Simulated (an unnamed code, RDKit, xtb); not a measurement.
# Isomers of C6H5ClO2, a sample narrowed down

A sample of isomers of C6H5ClO2 is drawn. Aim: find which of them has the lowest free energy at 298.15 K, then its properties. The sample is small against all isomers, and the most stable one of this formula need not be in it.

The funnel: GFN2-xTB relaxations, single points with a density functional, relaxations at PBE-D3(BJ)/def2-SVP, harmonic vibrations (at GFN2-xTB), and a last energy at a higher level. All values are calculated.

## Step 1: Drawing up candidates

Isomers were taken from a list of plausible structures; this is a sample, not all of them. That gives 14 candidates.

| label | SMILES | spin |
| --- | --- | --- |
| c019 | O=COC1=CCC(Cl)=C1 | singlet |
| c153 | C#C/C(=C/C(=O)O)CCl | singlet |
| c296 | C#CC(=O)O[C@@H]1C[C@@H]1Cl | singlet |
| c327 | C#CC(=O)/C(Cl)=C\OC | singlet |
| c371 | Cc1coc(=O)cc1Cl | singlet |
| c453 | C#C/C(=C/CCl)C(=O)O | singlet |
| c467 | CCc1c(Cl)c(=O)c1=O | singlet |
| c512 | Cc1ccc(C(=O)Cl)o1 | singlet |
| c616 | Cc1coc(C(=O)Cl)c1 | singlet |
| c657 | C=C[C@]1(C(=O)O)C=C1Cl | singlet |
| c741 | Cc1ccoc1C(=O)Cl | singlet |
| c789 | O=CC1=CC(=O)C[C@@H]1Cl | singlet |
| c892 | O=C(O)C1=CCC=C1Cl | singlet |
| c971 | Cc1ccc(Cl)oc1=O | singlet |

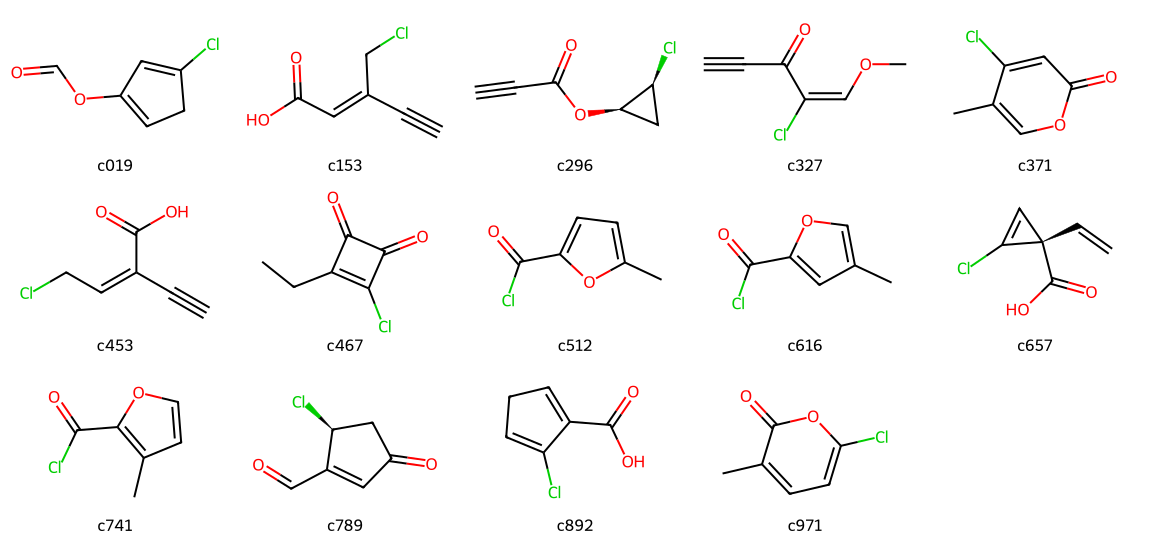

Structural formulas of the candidates.

Candidates are built by distance geometry, with a force field where one applies, in up to four conformers (letters a to d).

## Step 2: First filter: tight binding

All 23 starts are relaxed the same way. One of them, c741a (taken from a list of plausible isomers, embedded by distance geometry and MMFF94), in full:

Input file start.xyz:

```xyz
14
c741a
C     -0.104429     1.230227     0.829012
C      0.283407    -0.186642     0.670407
C     -0.295547    -1.307425     1.378614
C      0.338738    -2.450626     0.885475
C      1.232699    -0.705281    -0.155912
C      2.127357    -0.017080    -1.098868
Cl     3.208367    -1.122150    -1.946228
O      1.306899    -2.114404    -0.013322
O      2.104523     1.191818    -1.210663
H      0.726156     1.809774     1.157981
H     -0.459432     1.654914    -0.129534
H     -0.971960     1.332702     1.546003
H     -1.095503    -1.313472     2.060617
H      0.255500    -3.490353     1.090592
```

The run is started by

```
$ xtb start.xyz --gfn 2 --opt
```

Standard output, shortened:

```text
* xtb version 6.7.1
[...]
          :  # basis functions                  47          :
[...]
          :  # electrons                        48          :
[...]
          :  Hamiltonian                  GFN2-xTB          :
[...]
          :  net charge                          0          :
          :  unpaired electrons                  0          :
[...]
   *** convergence criteria satisfied after 14 iterations ***
[...]
   *** GEOMETRY OPTIMIZATION CONVERGED AFTER 9 ITERATIONS ***
[...]
   *** convergence criteria satisfied after 3 iterations ***
[...]
         ::                     SUMMARY                     ::
         :::::::::::::::::::::::::::::::::::::::::::::::::::::
         :: total energy             -28.075523472077 Eh    ::
         :: gradient norm              0.000279655529 Eh/a0 ::
         :: HOMO-LUMO gap              3.332688019465 eV    ::
         ::.................................................::
         :: SCC energy               -28.382313859499 Eh    ::
         :: -> isotropic ES            0.034715289011 Eh    ::
         :: -> anisotropic ES          0.000805432720 Eh    ::
         :: -> anisotropic XC          0.004619118361 Eh    ::
         :: -> dispersion             -0.011672896462 Eh    ::
         :: repulsion energy           0.306790387422 Eh    ::
         :: add. restraining           0.000000000000 Eh    ::
         :: total charge               0.000000000000 e     ::
         :::::::::::::::::::::::::::::::::::::::::::::::::::::
[...]
        24        2.0000           -0.4233234             -11.5192 (HOMO)
        25                         -0.3008494              -8.1865 (LUMO)
[...]
     #   Z          covCN         q      C6AA      α(0)
     1   6          3.754    -0.116    22.785     6.806
     2   6          3.064     0.017    27.567     8.610
     3   6          3.013    -0.068    29.667     8.935
     4   6          3.073     0.088    25.968     8.355
     5   6          3.175     0.073    25.993     8.326
     6   6          2.726     0.295    21.987     7.676
     7  17          0.953    -0.163   104.258    15.621
     8   8          1.727    -0.147    16.522     5.488
     9   8          0.873    -0.320    20.135     6.016
    10   1          0.925     0.075     2.032     2.229
    11   1          0.925     0.075     2.031     2.229
    12   1          0.925     0.061     2.186     2.312
    13   1          0.926     0.059     2.209     2.324
    14   1          0.926     0.071     2.077     2.253
[...]
molecular dipole:
                 x           y           z       tot (Debye)
 q only:       -1.305      -0.373       1.257
   full:       -1.176      -0.625       1.172       4.510
molecular quadrupole (traceless):
[...]
          | TOTAL ENERGY              -28.075523472077 Eh   |
          | GRADIENT NORM               0.000279655529 Eh/α |
          | HOMO-LUMO GAP               3.332688019465 eV   |
           -------------------------------------------------
[...]
```

## Step 3: Distinct minima at GFN2-xTB

23 of the 23 relaxations converged; 1 ended on a minimum already found. 22 distinct structures remain:

| label | start | SMILES after | spin | energy (kcal/mol) |
| --- | --- | --- | --- | --- |
| c512a | drawn | Cc1ccc(C(=O)Cl)o1 | singlet | 0.0 |
| c741a | drawn | Cc1ccoc1C(=O)Cl | singlet | 0.3 |
| c512b | drawn | Cc1ccc(C(=O)Cl)o1 | singlet | 0.5 |
| c371a | drawn | Cc1coc(=O)cc1Cl | singlet | 0.8 |
| c616a | drawn | Cc1coc(C(=O)Cl)c1 | singlet | 1.7 |
| c741b | drawn | Cc1ccoc1C(=O)Cl | singlet | 2.0 |
| c616b | drawn | Cc1coc(C(=O)Cl)c1 | singlet | 2.2 |
| c971a | drawn | Cc1ccc(Cl)oc1=O | singlet | 2.3 |
| c892a | drawn | O=C(O)C1=CCC=C1Cl | singlet | 12.2 |
| c019a | drawn | O=COC1=CCC(Cl)=C1 | singlet | 16.2 |
| c019b | drawn | O=COC1=CCC(Cl)=C1 | singlet | 17.4 |
| c789b | drawn | O=CC1=CC(=O)C[C@@H]1Cl | singlet | 30.0 |
| c789a | drawn | O=CC1=CC(=O)C[C@@H]1Cl | singlet | 30.0 |
| c467a | drawn | CCc1c(Cl)c(=O)c1=O | singlet | 44.0 |
| c153a | drawn | C#C/C(=C/C(=O)O)CCl | singlet | 51.5 |
| c453a | drawn | C#C/C(=C/CCl)C(=O)O | singlet | 53.7 |
| c153b | drawn | C#C/C(=C/C(=O)O)CCl | singlet | 53.7 |
| c296a | drawn | C#CC(=O)O[C@@H]1C[C@@H]1Cl | singlet | 61.4 |
| c657a | drawn | C=C[C@]1(C(=O)O)C=C1Cl | singlet | 66.7 |
| c657c | drawn | C=C[C@]1(C(=O)O)C=C1Cl | singlet | 67.1 |
| c327b | drawn | C#CC(=O)/C(Cl)=C\OC | singlet | 73.0 |
| c327a | drawn | C#CC(=O)/C(Cl)=C\OC | singlet | 73.7 |

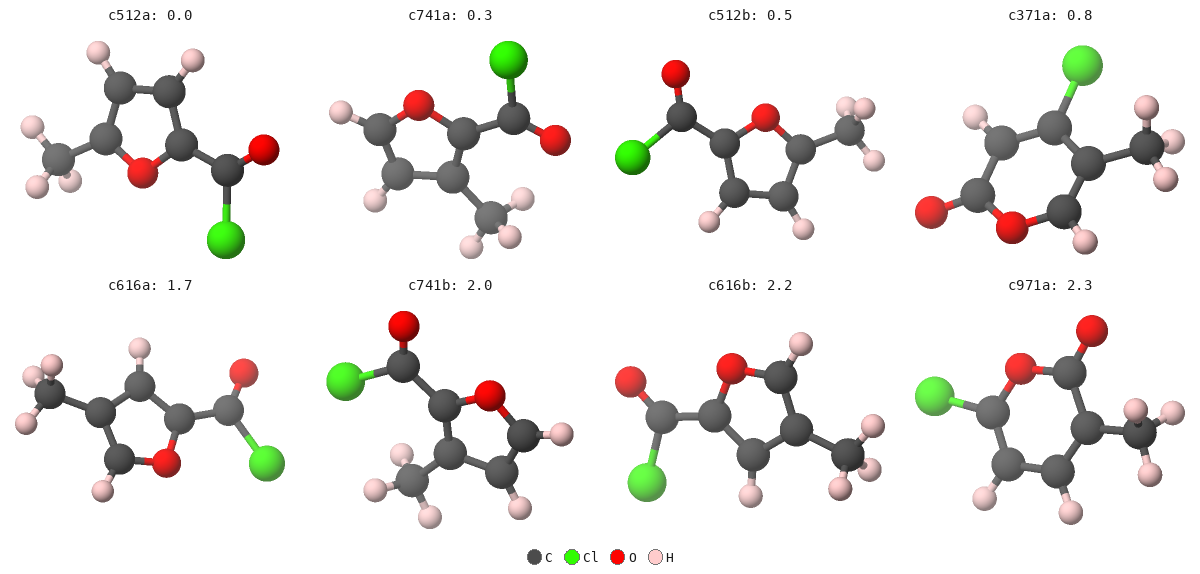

The 8 lowest minima that did not fall apart, with their GFN2-xTB energies in kcal/mol.

## Step 4: Single points on the low minima

A choice of the minima (the low ones first, few conformers of a pattern, up to a cap) and the lowest that fell apart get a single point at r2SCAN-D4/def2-SVP on the tight-binding geometry, and one at HF/STO-3G for comparison. The lowest singlets are also tried as triplets at the same geometry (label ending in t). The first, c512a:

Input file input.yaml:

```yaml
crystal:
  periodic: [false, false, false]
  atoms:
    - symbol: C
      position_ang: [2.055216, -2.553200, 2.194216]
    - symbol: C
      position_ang: [1.080784, -1.504002, 1.807570]
    - symbol: C
      position_ang: [0.094457, -0.877635, 2.533809]
    - symbol: C
      position_ang: [-0.521464, 0.030646, 1.661594]
    - symbol: C
      position_ang: [0.131097, -0.099698, 0.449951]
    - symbol: C
      position_ang: [-0.109362, 0.597977, -0.782599]
    - symbol: Cl
      position_ang: [0.984624, 0.068174, -2.074199]
    - symbol: O
      position_ang: [-0.925487, 1.442048, -0.992178]
    - symbol: O
      position_ang: [1.101831, -1.037486, 0.556621]
    - symbol: H
      position_ang: [1.911408, -2.829108, 3.233961]
    - symbol: H
      position_ang: [1.928374, -3.433607, 1.565948]
    - symbol: H
      position_ang: [3.072827, -2.191197, 2.054178]
    - symbol: H
      position_ang: [-0.149430, -1.052959, 3.561337]
    - symbol: H
      position_ang: [-1.332251, 0.698718, 1.866439]
basis:
  gaussian:
    orbitals: def2-SVP
total_charge: 0
hamiltonian:
  xc: r2scan
  dispersion: d4
scf:
  lower_state_search: off
```

The run is started by

```
$ dft run input.yaml --threads 4 --pin off --max-ram 7830MiB --events-out events.jsonl --progress --plain --runs-dir runs
```

Standard output, shortened:

```text
Warning: RAYON_NUM_THREADS=4 ignored (pool sized by the plan → 4); use --threads N
Functional definition: r2SCAN
  name "r2SCAN"
[...]
1719 factors; their error is unknown
[...]
mean field -22901.90253834 eV, -841.6293948168 hartree, gradient 5.8e-6 eV, S^2 0.000000; 0 other end points of the search recorded, 0 dependent functions left out
reference -22901.90254775 eV, -841.6293951627 hartree; 37, 37 occupied and 118, 118 virtual orbitals, 1719 factors
Total energy: -22902.00894955 eV, -841.6333053568 hartree
Checks for a lower state left out: stability, starts, cluster_reference, orbital_swaps, neighbouring_geometries, increment
```

Wall time 2.4 s (4 threads of Arm Neoverse V1, shared host); peak memory 0.21 GiB.

Relative energies in kcal/mol, each column from its lowest structure that stays in one piece:

| label | SMILES | spin | GFN2-xTB | HF/STO-3G | r2SCAN-D4/def2-SVP |
| --- | --- | --- | --- | --- | --- |
| c512b | Cc1ccc(C(=O)Cl)o1 | singlet | 0.5 | 0.1 | 0.0 |
| c512a | Cc1ccc(C(=O)Cl)o1 | singlet | 0.0 | 0.0 | 0.2 |
| c971a | Cc1ccc(Cl)oc1=O | singlet | 2.3 | 11.8 | 1.6 |
| c741a | Cc1ccoc1C(=O)Cl | singlet | 0.3 | 2.6 | 2.0 |
| c371a | Cc1coc(=O)cc1Cl | singlet | 0.8 | 11.8 | 2.6 |
| c741b | Cc1ccoc1C(=O)Cl | singlet | 2.0 | 4.6 | 3.5 |
| c616b | Cc1coc(C(=O)Cl)c1 | singlet | 2.2 | 2.9 | 3.7 |
| c616a | Cc1coc(C(=O)Cl)c1 | singlet | 1.7 | 2.9 | 3.8 |
| c892a | O=C(O)C1=CCC=C1Cl | singlet | 12.2 | 25.4 | 8.7 |
| c789b | O=CC1=CC(=O)C[C@@H]1Cl | singlet | 30.0 | 17.1 | 19.3 |
| c019a | O=COC1=CCC(Cl)=C1 | singlet | 16.2 | 27.8 | 22.6 |
| c019b | O=COC1=CCC(Cl)=C1 | singlet | 17.4 | 30.0 | 23.7 |
| c971at | Cc1ccc(Cl)oc1=O | triplet | – | – | 64.8 |
| c512bt | Cc1ccc(C(=O)Cl)o1 | triplet | – | – | 70.6 |

## Step 5: Third filter: density-functional geometries

6 candidates are relaxed at PBE-D3(BJ)/def2-SVP (chosen among the lowest in one piece, one conformer a pattern). The first, c512b:

Input file input.yaml:

```yaml
crystal:
  periodic: [false, false, false]
  atoms:
    - {symbol: C, position_ang: [-2.225651, 0.092236, 1.862661]}
    - {symbol: C, position_ang: [-1.095990, -0.041378, 0.910988]}
    - {symbol: C, position_ang: [-0.983581, 0.320917, -0.411473]}
    - {symbol: C, position_ang: [0.309415, -0.042292, -0.813205]}
    - {symbol: C, position_ang: [0.911613, -0.607275, 0.293416]}
    - {symbol: C, position_ang: [2.218837, -1.164096, 0.509087]}
    - {symbol: Cl, position_ang: [3.198204, -1.076978, -0.975262]}
    - {symbol: O, position_ang: [2.679354, -1.640902, 1.496486]}
    - {symbol: O, position_ang: [0.039659, -0.598463, 1.335776]}
    - {symbol: H, position_ang: [-1.920870, 0.681149, 2.726402]}
    - {symbol: H, position_ang: [-2.530985, -0.888980, 2.223170]}
    - {symbol: H, position_ang: [-3.067105, 0.574574, 1.375606]}
    - {symbol: H, position_ang: [-1.737438, 0.787805, -1.011138]}
    - {symbol: H, position_ang: [0.752539, 0.086383, -1.778915]}
basis:
  gaussian:
    orbitals: def2-SVP
total_charge: 0
hamiltonian:
  xc: pbe
  dispersion: d3bj
scf:
  lower_state_search: "off"
relax:
  f_tol: 0.006
```

The run is started by

```
$ dft run input.yaml --threads 4 --pin off --max-ram 7830MiB --events-out events.jsonl --progress --plain --runs-dir runs
```

Standard output:

```text
Warning: RAYON_NUM_THREADS=4 ignored (pool sized by the plan → 4); use --threads N
The last accepted step is kept in runs//last_step.txt (removed where the run ends without a failure and the disk answers)
Functional definition: PBE
  name "PBE"
  parameter kappa = 0.804
  parameter beta = 0.06672455060314922
  exchange = pbe_x(kappa = kappa, mu = beta*pi^2/3)
  correlation = pbe_c(beta = beta)
these checks for a lower state are left out or cut short: stability, starts, cluster_reference, orbital_swaps, neighbouring_geometries, increment
1719 factors; their error is unknown
mean field evaluation 1: about -22877.4267 eV, gradient 7.6e1 eV
mean field evaluation 2: about -22834.9954 eV, gradient 1.6e2 eV
mean field evaluation 4: about -22890.9445 eV, gradient 1.3e1 eV
mean field evaluation 8: about -22891.3279 eV, gradient 3.1e-1 eV
mean field evaluation 16: about -22891.2378 eV, gradient 2.1e-3 eV
mean field -22891.23783052 eV, -841.2374740332 hartree, gradient 7.4e-6 eV, S^2 0.000000; 0 other end points of the search recorded, 0 dependent functions left out
the calculation of the forces begins
reference -22891.23786567 eV, -841.2374753249 hartree; 37, 37 occupied and 118, 118 virtual orbitals, 1719 factors
relax step   1: F+E_penalty+E_count = -22891.61342243 eV  Δ(F+E_penalty+E_count) = +0.000e0 eV  max|allowed force component| = 1.349e0 eV/Å  Δτ_max = 0.0000 Å  (22 SCF iters, accepted)
these checks for a lower state are left out or cut short: stability, starts, cluster_reference, orbital_swaps, neighbouring_geometries, increment
1719 factors; their error is unknown
mean field evaluation 32: about -22891.3481 eV, gradient 1.4e-6 eV
mean field -22891.34811903 eV, -841.2415270612 hartree, gradient 1.4e-6 eV, S^2 0.000000; 0 other end points of the search recorded, 0 dependent functions left out
the calculation of the forces begins
reference -22891.34815460 eV, -841.2415283686 hartree; 37, 37 occupied and 118, 118 virtual orbitals, 1719 factors
relax step   2: F+E_penalty+E_count = -22891.72290627 eV  Δ(F+E_penalty+E_count) = -1.095e-1 eV  max|allowed force component| = 4.684e-1 eV/Å  Δτ_max = 0.0536 Å  (24 SCF iters, accepted)
these checks for a lower state are left out or cut short: stability, starts, cluster_reference, orbital_swaps, neighbouring_geometries, increment
1719 factors; their error is unknown
mean field -22891.36575643 eV, -841.2421752237 hartree, gradient 1.5e-6 eV, S^2 0.000000; 0 other end points of the search recorded, 0 dependent functions left out
the calculation of the forces begins
reference -22891.36579219 eV, -841.2421765378 hartree; 37, 37 occupied and 118, 118 virtual orbitals, 1719 factors
relax step   3: F+E_penalty+E_count = -22891.74015069 eV  Δ(F+E_penalty+E_count) = -1.724e-2 eV  max|allowed force component| = 2.147e-1 eV/Å  Δτ_max = 0.0323 Å  (23 SCF iters, accepted)
[... 5 lines left out ...]
relax step   4: F+E_penalty+E_count = -22891.74032902 eV  Δ(F+E_penalty+E_count) = -1.783e-4 eV  max|allowed force component| = 1.421e-1 eV/Å  Δτ_max = 0.0156 Å  (24 SCF iters, accepted)
[... 5 lines left out ...]
relax step   5: F+E_penalty+E_count = -22891.74163375 eV  Δ(F+E_penalty+E_count) = -1.305e-3 eV  max|allowed force component| = 4.591e-2 eV/Å  Δτ_max = 0.0101 Å  (24 SCF iters, accepted)
[... 5 lines left out ...]
relax step   6: F+E_penalty+E_count = -22891.74168741 eV  Δ(F+E_penalty+E_count) = -5.366e-5 eV  max|allowed force component| = 1.558e-2 eV/Å  Δτ_max = 0.0013 Å  (15 SCF iters, accepted)
these checks for a lower state are left out or cut short: stability, starts, cluster_reference, orbital_swaps, neighbouring_geometries, increment
1719 factors; their error is unknown
mean field evaluation 64: about -22891.3672 eV, gradient 1.6e-4 eV
mean field -22891.36722012 eV, -841.2422290136 hartree, gradient 1.4e-6 eV, S^2 0.000000; 0 other end points of the search recorded, 0 dependent functions left out
the calculation of the forces begins
reference -22891.36725588 eV, -841.2422303275 hartree; 37, 37 occupied and 118, 118 virtual orbitals, 1719 factors
relax step   7: F+E_penalty+E_count = -22891.74170079 eV  Δ(F+E_penalty+E_count) = -1.338e-5 eV  max|allowed force component| = 4.488e-3 eV/Å  Δτ_max = 0.0009 Å  (15 SCF iters, accepted)
Total energy: -22891.74173654 eV, -841.2559922381 hartree
Atom 0 at    -2.219681     0.083311     1.883093 Å, force     0.000468    -0.000203    -0.000197 eV/Å
Atom 1 at    -1.116511    -0.028307     0.894974 Å, force     0.000681    -0.000881     0.001657 eV/Å
Atom 2 at    -0.999939     0.336820    -0.439510 Å, force     0.000782     0.000674    -0.001264 eV/Å
Atom 3 at     0.311056    -0.031746    -0.847653 Å, force    -0.001868     0.001031    -0.000677 eV/Å
Atom 4 at     0.918192    -0.600928     0.263490 Å, force     0.003225    -0.000207     0.000893 eV/Å
Atom 5 at     2.228551    -1.173036     0.522353 Å, force    -0.004488    -0.000363    -0.000360 eV/Å
Atom 6 at     3.277892    -1.108539    -0.973370 Å, force     0.001357    -0.000030    -0.001293 eV/Å
Atom 7 at     2.635383    -1.641811     1.550495 Å, force     0.003138    -0.000689     0.001625 eV/Å
Atom 8 at     0.040211    -0.594763     1.322032 Å, force    -0.002532     0.000060     0.000497 eV/Å
Atom 9 at    -1.907555     0.681917     2.763807 Å, force     0.000080     0.000975     0.000793 eV/Å
Atom 10 at    -2.522975    -0.916292     2.257892 Å, force     0.000041    -0.000959     0.000625 eV/Å
Atom 11 at    -3.098543     0.567735     1.420601 Å, force    -0.001074     0.000143    -0.000574 eV/Å
Atom 12 at    -1.776775     0.815216    -1.045538 Å, force    -0.001022     0.000560    -0.000785 eV/Å
Atom 13 at     0.778693     0.093123    -1.829067 Å, force     0.001211    -0.000110    -0.000940 eV/Å
Dipole moment:    -0.916191     0.386056    -0.135601 e Å
Checks for a lower state left out: stability, starts, cluster_reference, orbital_swaps, neighbouring_geometries, increment
```

Wall time 11 s (4 threads of Arm Neoverse V1, shared host); peak memory 0.21 GiB.

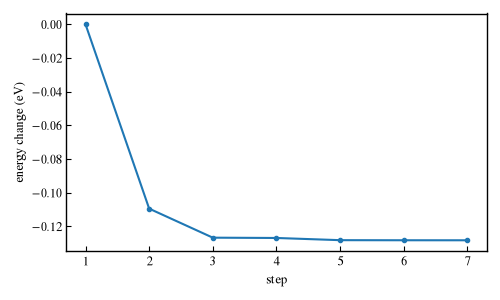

Energy along the run, all evaluated steps.

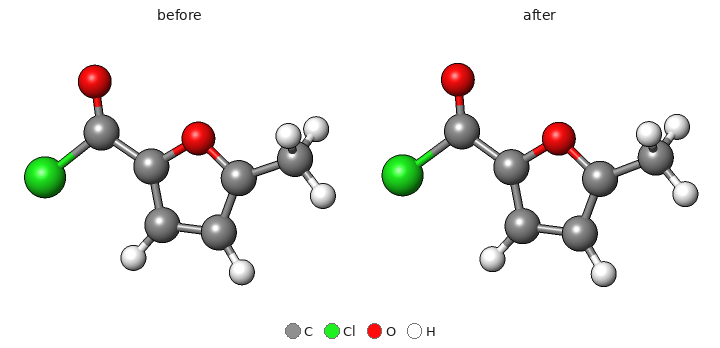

Before and after, at one scale.

After the run. Bond lengths: C1–C2 1.485 Å, C2–C3 1.388 Å, C3–C4 1.422 Å, C4–C5 1.388 Å, C5–C6 1.453 Å, C6–Cl7 1.828 Å, C6–O8 1.201 Å, C2–O9 1.357 Å, C5–O9 1.375 Å, C1–H10 1.110 Å, C1–H11 1.110 Å, C1–H12 1.105 Å, C3–H13 1.095 Å, C4–H14 1.094 Å. Some angles: C1–C2–C3 133.0°, C1–C2–O9 117.1°, C3–C2–O9 109.9°, C2–C3–C4 106.6°, C3–C4–C5 106.2°, C4–C5–C6 134.3°, C4–C5–O9 109.6°, C6–C5–O9 116.1°, C5–C6–Cl7 111.0°, C5–C6–O8 127.7°.

## Step 6: Ranking at PBE-D3(BJ)/def2-SVP

| label | spin | r2SCAN-D4/def2-SVP (kcal/mol) | PBE-D3(BJ)/def2-SVP, relaxed (kcal/mol) | time |
| --- | --- | --- | --- | --- |
| c512b | singlet | 0.0 | 0.0 | 11 s |
| c971a | singlet | 1.6 | 1.8 | 13 s |
| c741a | singlet | 2.0 | 2.0 | 11 s |
| c371a | singlet | 2.6 | 2.6 | 13 s |
| c616b | singlet | 3.7 | 3.2 | 11 s |
| c892a | singlet | 8.7 | 9.1 | 11 s |

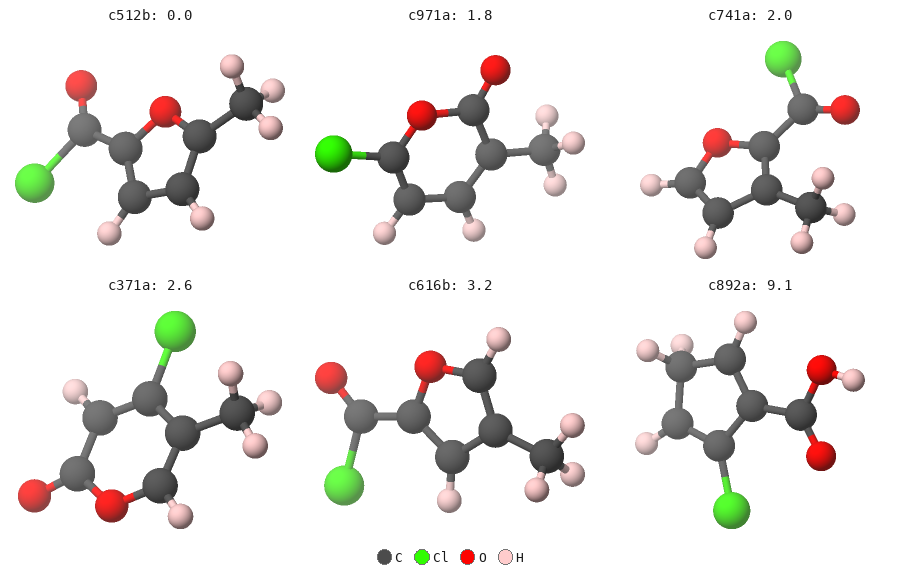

The relaxed structures, with energies at PBE-D3(BJ)/def2-SVP in kcal/mol.

(Continued in part 2 of 2.)
